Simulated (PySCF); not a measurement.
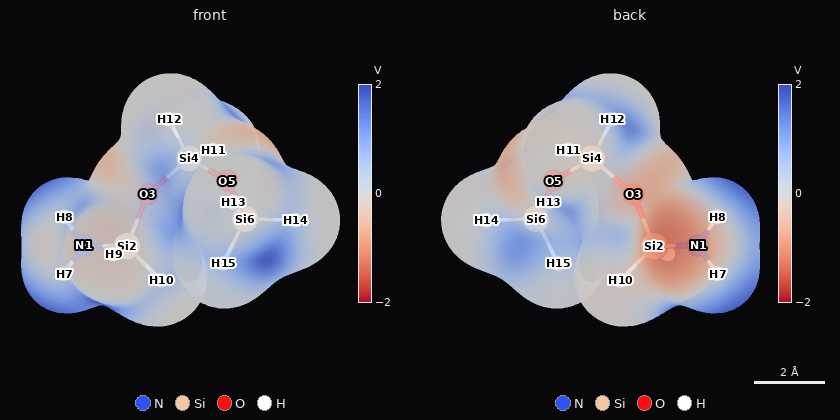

Figure 1: H9NO2Si3. The molecular electrostatic potential painted on the density surface at 0.002 e/bohr³, seen from the front and from behind; red is negative and blue positive.

Geometry: GFN2-xTB.

Theory: CAM-B3LYP/def2-SVPD, SCF density, gas phase (PySCF 2.14.0).

```xyz
15

N     3.1627    0.0974   -0.4523
Si    1.5407    0.5592   -0.1200
O     0.7037   -0.8080   -0.3728
Si   -0.6883   -1.5510   -0.6906
O    -1.9419   -0.5512   -0.4739
Si   -2.6208    0.8085    0.0789
H     3.8996    0.7700   -0.3267
H     3.4731   -0.8204   -0.1759
H     1.2422    0.9686    1.2589
H     1.1887    1.5882   -1.0950
H    -0.7081   -1.9123   -2.0997
H    -0.8049   -2.6276    0.2830
H    -3.0928    0.5356    1.4370
H    -3.7200    1.0582   -0.8518
H    -1.6382    1.8928    0.0734
```

Which sites attract a positive test charge, and which a negative one?

Answer. A positive charge is drawn to the negative regions and a negative charge to the positive ones. The most negative region (about −1.3 V) lies over N1, the most positive (about +1.7 V) over Si2, Si6 and H7. N1 is a likely acceptor of a hydrogen bond.

The TDDFT CAM-B3LYP/def2-SVPD run behind this (15 atoms in its input) needed 2.1 min of wall time on one thread of Intel Xeon at 2.5 GHz, with a peak memory of 0.96 GiB. The host was shared with other jobs.
